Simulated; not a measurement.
# Electrostatic potential of 1T-TiSSe bilayer, like faces together

1T-TiSSe bilayer, like faces together between vacuum on both sides (r²SCAN-D4, 18 × 18 k-points in the plane). The curve is the electrostatic potential energy of an electron, averaged over planes parallel to the surface; zero is the Fermi level.

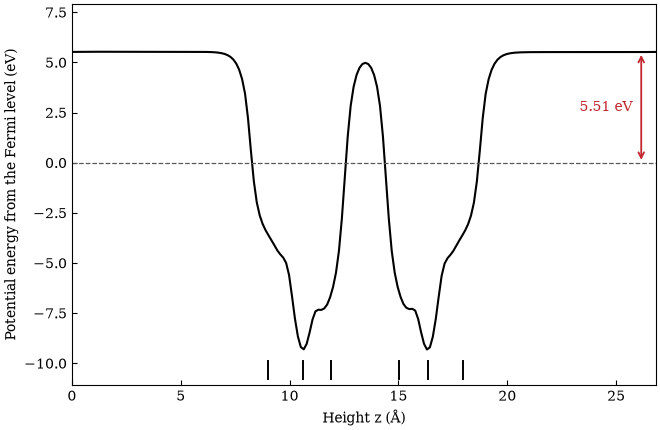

Away from the layers the potential is flat, and its height above the Fermi level is the work function: 5.51 eV on the upper face and 5.53 eV on the lower one. The ticks at the foot mark the six atomic layers, 9.0 Å from the first to the last. Near the atoms the curve depends on how their cores are smoothed; only its flat parts count here. The sheet is a model: the run doesn't tell whether it can be made.

Unless a measurement is named, the values are calculated.

The run (SCF, bands and DOS, r2SCAN-D4, TiSeS, 6 atoms, k-mesh 18×18×1, cutoff 500 eV) took 56 s on 4 threads of Arm Neoverse V1, shared host.
